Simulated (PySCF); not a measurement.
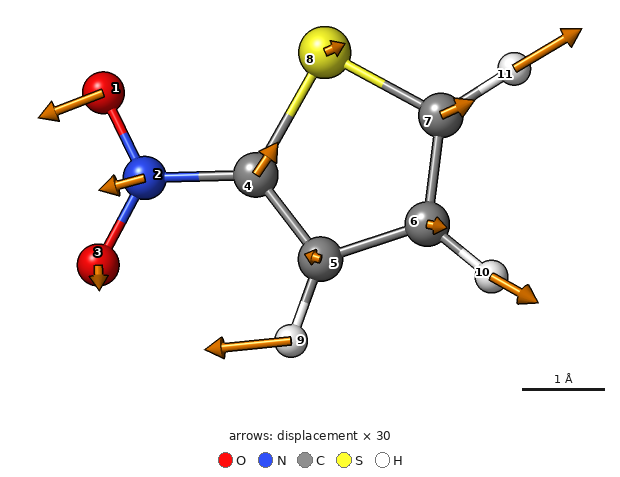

A relaxation of C4H3NO2S. The starting structure is drawn; orange arrows show the displacements, 30 times their true length. The two geometries are superimposed by the best rigid fit.

Style: ball-and-stick. Shown at a tilt.

The start comes from GFN2-xTB.

Method: PBE0-D3(BJ)/def2-SVP geometry optimisation, gas phase in PySCF. 

What happened in the run?

Answer. The atom that moves furthest after the best rigid fit is H9 (0.037 Å). Largest moves by element: H 0.037 Å, O 0.029 Å, N 0.020 Å, C 0.017 Å, S 0.010 Å. Some distances before and after: N2–C4 1.407 → 1.436 Å, C5–H9 1.075 → 1.089 Å, C5–C6 1.402 → 1.416 Å, C4–S8 1.729 → 1.720 Å. After 7 geometry steps the energy has fallen by 0.88 kcal/mol.

The PBE0-D3(BJ)/def2-SVP geometry optimisation behind this (11 atoms in its input) took 56 s on one thread of Arm Neoverse V1, with a peak memory of 0.51 GiB. The host was shared with other jobs, which can slow a run.
